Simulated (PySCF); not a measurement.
## Excited-state calculation, with input and output: C3H6F3NSi

System: C3H6F3NSi, SMILES FC(F)=C(F)CN[SiH3].
Method: TDDFT PBE0/def2-SVPD, vertical, gas phase, core orbitals frozen in the response (PySCF 2.14.0).

The geometry comes from this level: GFN2-xTB.

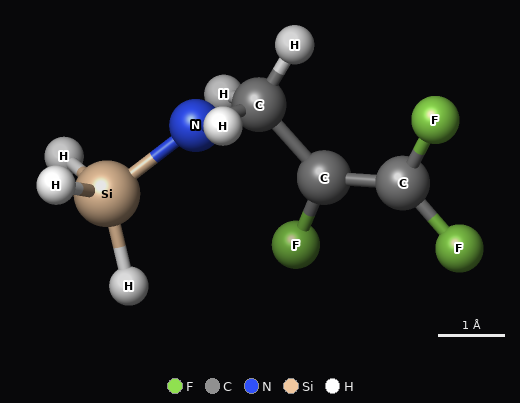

Fig. 1: The input geometry (ball-and-stick view, seen at a tilt).

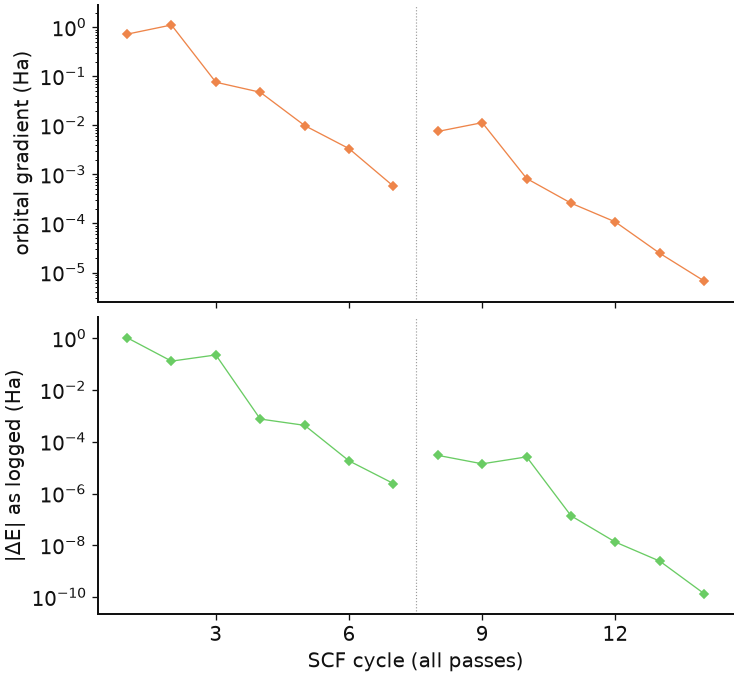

Fig. 2: Convergence of the self-consistent field: orbital gradient and size of the energy change against the SCF cycle. The dotted line marks the change from a coarse to the final integration grid. The first 7 cycles use a coarse grid, the final grid takes over at cycle 8, and the field converges after 14 cycles in all.

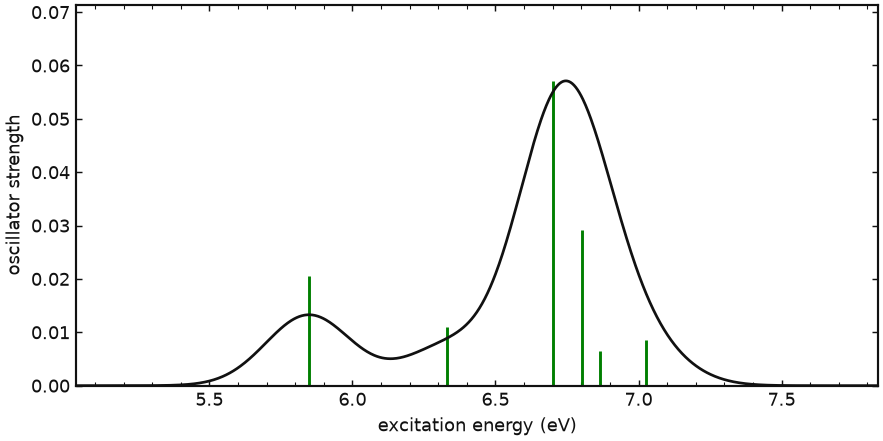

Fig. 3: Computed excitations as sticks (degenerate states added up, dark ones marked on the axis), with a Gaussian envelope of 0.35 eV full width at half maximum, scaled to the tallest. Of the 6 states the lowest lies at 5.85 eV (f = 0.021); the strongest line is at 6.70 eV, or 185 nm (f = 0.057).

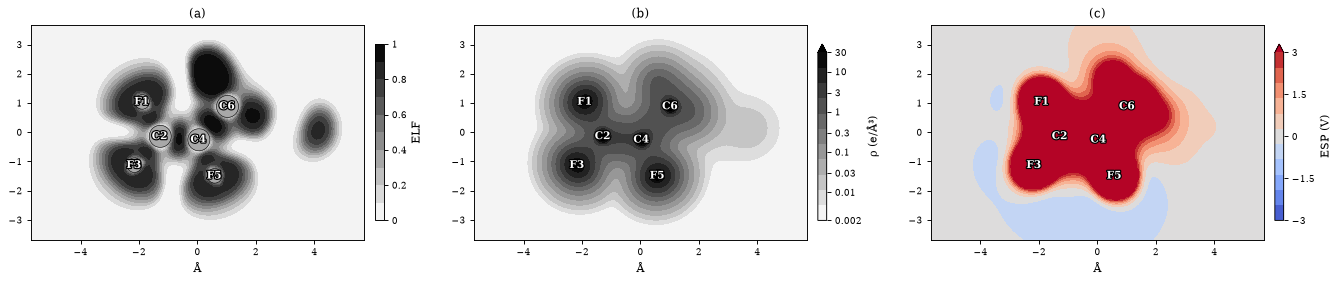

Fig. 4: (a) ELF; (b) electron density; (c) electrostatic potential on the plane of atoms F1, C2 and F3. Grey discs, where drawn, cover atomic cores. Atoms in the plane: F and C. C–F (1.33 Å): ρ is about 2.4 e/Å³ halfway; the ELF peaks at about 0.85 between the atoms (a polar covalent bond). C–C (1.33 Å): ρ at the midpoint is about 2.3 e/Å³; the ELF peaks at about 0.90 between the atoms; a double or triple bond.

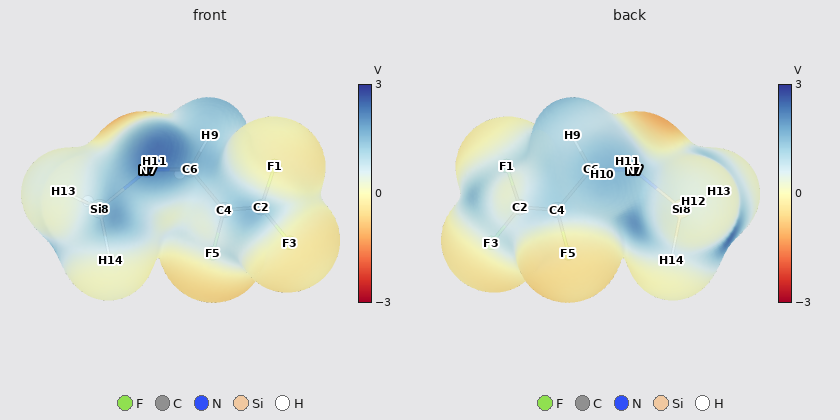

Fig. 5: The molecular electrostatic potential painted on the density surface at 0.004 e/bohr³, seen face on and from behind; red is negative and blue positive. Its dipole moment is 1.36 D.

The input and output of the run follow.

Input file
```
{"job": {"kind": "uv", "xc": "PBE0", "basis": "def2-SVPD", "nstates": 6, "ntriplets": 2}, "charge": 0, "multiplicity": 1}
F      2.603350     0.697468     1.226191
C      2.349292    -0.125439     0.212712
F      3.318481    -1.020278     0.085627
C      1.268199    -0.012014    -0.547509
F      1.084962    -0.892289    -1.549927
C      0.145433     0.968380    -0.330662
N     -0.947372     0.393433     0.408328
Si    -2.116634    -0.658182    -0.314008
H      0.538209     1.845504     0.192939
H     -0.230126     1.270623    -1.310829
H     -0.702352     0.231199     1.373619
H     -2.604923     0.086213    -1.473661
H     -3.105667    -0.822509     0.746341
H     -1.601530    -1.962581    -0.746307
```

The first line tells a small driver script what to run in PySCF; the rest is the geometry in Å.

Launched with:
```bash
OMP_NUM_THREADS=1 python <driver script> task.json out
```

The program's output
```
coarse grid: 12928 points
cycle   1  E = -760.4518846846  dE =  1.053e+00  |g| = 7.241e-01  |ddm| = 5.091e+00
cycle   2  E = -760.3211527408  dE =  1.307e-01  |g| = 1.114e+00  |ddm| = 2.149e+00
cycle   3  E = -760.5481960190  dE = -2.270e-01  |g| = 7.583e-02  |ddm| = 1.369e+00
cycle   4  E = -760.5489521801  dE = -7.562e-04  |g| = 4.742e-02  |ddm| = 1.616e-01
cycle   5  E = -760.5493835235  dE = -4.313e-04  |g| = 9.921e-03  |ddm| = 6.341e-02
cycle   6  E = -760.5494017770  dE = -1.825e-05  |g| = 3.356e-03  |ddm| = 1.634e-02
cycle   7  E = -760.5494042057  dE = -2.429e-06  |g| = 5.753e-04  |ddm| = 4.557e-03
final grid: 123592 points
cycle   8  E = -760.6421062965  dE = -2.985e-05  |g| = 7.530e-03  |ddm| = 1.073e-01
cycle   9  E = -760.6420922471  dE =  1.405e-05  |g| = 1.137e-02  |ddm| = 2.417e-02
cycle  10  E = -760.6421183362  dE = -2.609e-05  |g| = 8.261e-04  |ddm| = 1.307e-02
cycle  11  E = -760.6421184738  dE = -1.377e-07  |g| = 2.597e-04  |ddm| = 1.399e-03
cycle  12  E = -760.6421184871  dE = -1.325e-08  |g| = 1.073e-04  |ddm| = 4.636e-04
cycle  13  E = -760.6421184895  dE = -2.428e-09  |g| = 2.462e-05  |ddm| = 1.616e-04
cycle  14  E = -760.6421184896  dE = -1.339e-10  |g| = 6.712e-06  |ddm| = 5.229e-05
converged SCF energy = -760.6421184896

Static polarisability (au): isotropic 73.870, principal 63.178 67.332 91.099

Singlet excitations
state   eV       nm        f      main configurations
  1   5.8469    212.1   0.02050   H->L 0.90
  2   6.3299    195.9   0.01095   H->L+1 0.83, H-1->L 0.12
  3   6.7026    185.0   0.05712   H->L+2 0.40, H-1->L+1 0.25, H->L+4 0.15
  4   6.8009    182.3   0.02913   H-1->L 0.49, H->L+4 0.30
  5   6.8656    180.6   0.00657   H->L+2 0.47, H->L+4 0.24, H-1->L 0.11
  6   7.0255    176.5   0.00852   H->L+3 0.59, H->L+5 0.29

Triplet excitations (Tamm-Dancoff, eV): 4.4479 5.5780
```

Key numbers

```tsv
quantity	value
outcome	converged
total energy	−760.642118 hartree
HOMO	−7.11 eV
LUMO	−0.02 eV
dipole moment	1.36 D
mean polarisability	73.87 a.u.
lowest singlet excitation	5.85 eV
hardware	1 CPU thread, shared host
wall time	66 s
peak memory	0.9 GiB
```

Hardware: one thread of Arm Neoverse N1. The machine was shared with other jobs.
